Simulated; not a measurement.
# Bands of honeycomb InAs monolayer along high-symmetry lines

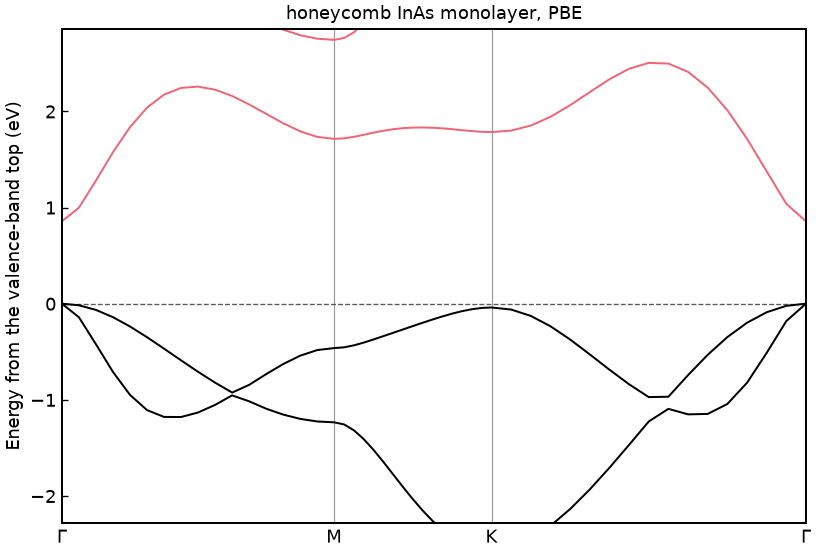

Honeycomb InAs monolayer; a = 4.336 Å in the plane. These bands were calculated with the PBE functional (a plane-wave cutoff of 420 eV and 12 × 12 × 1 k-points). Zero is the top of the valence band.

Both band edges lie at Γ on this path. The smallest gap on the path, 0.86 eV, is a vertical one to within 0.01 eV. Spin–orbit coupling is left out.

```
point  highest filled (eV)  lowest empty (eV)  difference (eV)
    Γ                 0.00               0.86             0.86
    M                −0.46               1.71             2.18
    K                −0.04               1.78             1.82
```

Measured cost: 11 s on 2 threads of Arm Neoverse V1, shared host (SCF, bands and DOS, PBE-D3(BJ), InAs, 2 atoms, k-mesh 12×12×1, cutoff 420 eV).
